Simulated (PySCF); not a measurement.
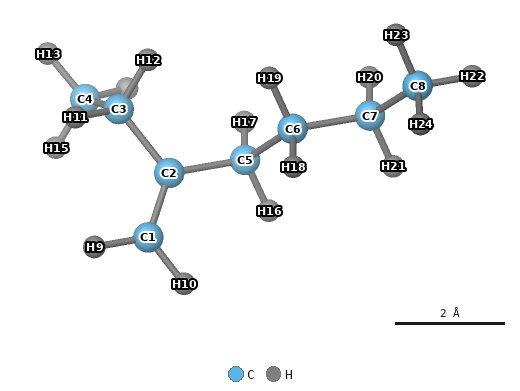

**Figure 1.** The input geometry (ball-and-stick view, seen at a tilt; atoms are numbered from 1 in the order of the input). Bond lengths as drawn: C–C 1.33 to 1.54 Å and C–H 1.08 to 1.10 Å.

# C8H16: single-point calculation

- system: C8H16 (2-ethyl-1-hexene), SMILES C=C(CC)CCCC
- method: PBE/6-31+G* single-point energy, gas phase (PySCF 2.14.0)

The geometry comes from this level: GFN1-xTB.

### Log
```
coarse grid: 18608 points
cycle   1  E = -313.9421636268  dE =  3.666e-01  |g| = 7.450e-01  |ddm| = 5.710e+00
cycle   2  E = -313.7336854231  dE =  2.085e-01  |g| = 1.130e+00  |ddm| = 1.147e+01
cycle   3  E = -314.1018385857  dE = -3.682e-01  |g| = 9.820e-02  |ddm| = 9.048e+00
cycle   4  E = -314.1027236129  dE = -8.850e-04  |g| = 8.090e-02  |ddm| = 4.803e-01
cycle   5  E = -314.1044834969  dE = -1.760e-03  |g| = 1.162e-02  |ddm| = 1.636e-01
cycle   6  E = -314.1045117753  dE = -2.828e-05  |g| = 5.477e-03  |ddm| = 5.020e-02
cycle   7  E = -314.1045193195  dE = -7.544e-06  |g| = 5.722e-04  |ddm| = 1.588e-02
final grid: 175616 points
cycle   8  E = -314.0155307006  dE = -3.628e-05  |g| = 1.825e-02  |ddm| = 4.110e-01
cycle   9  E = -314.0154091140  dE =  1.216e-04  |g| = 2.760e-02  |ddm| = 1.775e-01
cycle  10  E = -314.0156188249  dE = -2.097e-04  |g| = 3.918e-03  |ddm| = 1.173e-01
cycle  11  E = -314.0156230547  dE = -4.230e-06  |g| = 6.258e-04  |ddm| = 9.955e-03
cycle  12  E = -314.0156231485  dE = -9.381e-08  |g| = 1.661e-04  |ddm| = 2.580e-03
cycle  13  E = -314.0156231557  dE = -7.238e-09  |g| = 2.775e-05  |ddm| = 7.564e-04
cycle  14  E = -314.0156231559  dE = -2.030e-10  |g| = 4.723e-06  |ddm| = 1.306e-04
```

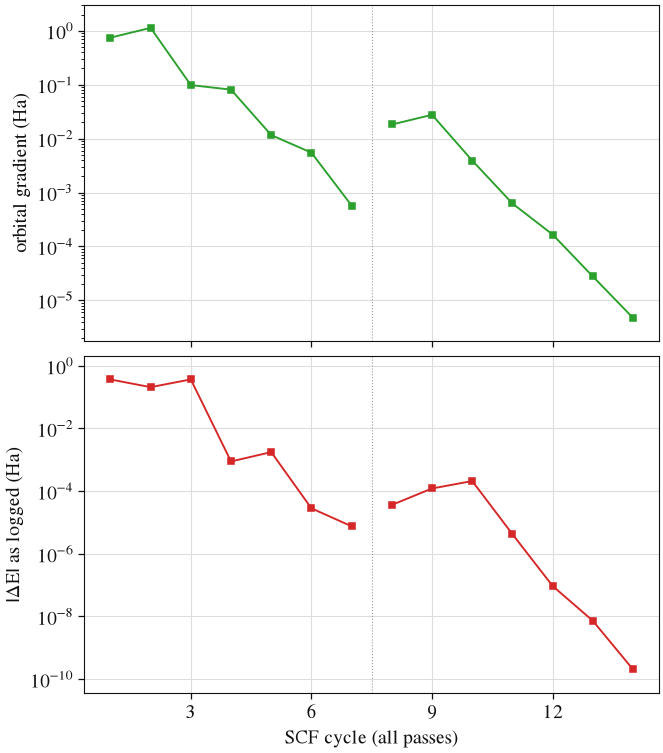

**Figure 2.** Convergence of the self-consistent field: orbital gradient and size of the energy change against the SCF cycle. The dotted line marks the change from a coarse to the final integration grid. The first 7 cycles use a coarse grid, the final grid takes over at cycle 8, and the field converges after 14 cycles in all.

```
converged SCF energy = -314.0156231559
```

This output came from the following input.

### Input
```
{"job": {"xc": "PBE", "basis": "6-31+G*", "kind": "sp"}, "charge": 0, "multiplicity": 1}
C     -1.579681    -2.051174    -0.022239
C     -1.269211    -0.761362     0.014513
C     -2.078813     0.227520     0.816792
C     -3.093794     0.951747    -0.075782
C     -0.086528    -0.209529    -0.742075
C      1.143041    -0.112648     0.176361
C      2.358732     0.436754    -0.574779
C      3.586444     0.513441     0.331437
H     -2.413669    -2.458452     0.534278
H     -1.014745    -2.762429    -0.610537
H     -2.615259    -0.292329     1.616818
H     -1.416930     0.966896     1.279203
H     -3.689232     1.644150     0.519674
H     -2.584750     1.515537    -0.858316
H     -3.762092     0.230183    -0.546931
H      0.151675    -0.860114    -1.589649
H     -0.320491     0.785079    -1.135481
H      1.372828    -1.107405     0.572159
H      0.914445     0.538243     1.026789
H      2.128012     1.435297    -0.961204
H      2.579504    -0.208357    -1.431853
H      4.436087     0.917664    -0.219703
H      3.390427     1.159500     1.188365
H      3.852265    -0.478447     0.699716
```

The first line tells a small driver script what to run in PySCF; the rest is the geometry in Å.

Launched with:
```bash
OMP_NUM_THREADS=1 python <driver script> task.json out
```

### Summary

- outcome: converged
- total energy: −314.015623 hartree
- HOMO: −5.76 eV
- LUMO: −0.56 eV
- dipole moment: 0.59 D
- hardware: 1 CPU thread, shared host
- wall time: 27 s
- peak memory: 0.49 GiB

Hardware: one thread of Arm Neoverse V2. The machine was shared with other jobs.
